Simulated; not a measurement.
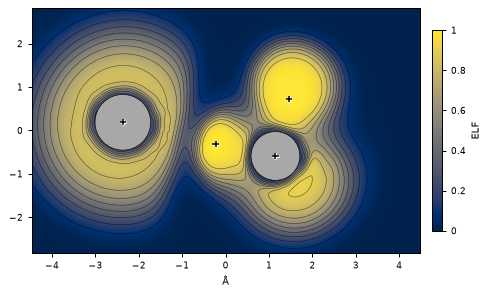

The electron localisation function on a plane through atoms (crosses mark nuclei in the plane; grey discs cover the cores).

Level of theory: RKS PBE0-D4/def2-TZVPPD.

Candidates:
A. Br···H2S (SMILES [Br-].S) (charge −1)
B. Cl···H2S (SMILES [Cl-].S) (charge −1)

Which system is this?

Candidate A: Br···H2S on the molecular plane, which holds Br, S and H. Br1···H4 (2.20 Å): the ELF climbs to about 1 towards the hydrogen, whose own shell it is. S–H (1.34 Å): the ELF climbs to about 1 towards the hydrogen.

Cost: of two timed runs behind this (PBE0-D4/def2-TZVPPD), the shorter needed 1.2 s of wall time and the longer 1.4 s, on 2 threads of Intel Xeon Platinum 8124M or Intel Xeon Platinum 8259CL. Shared hosts; development build.
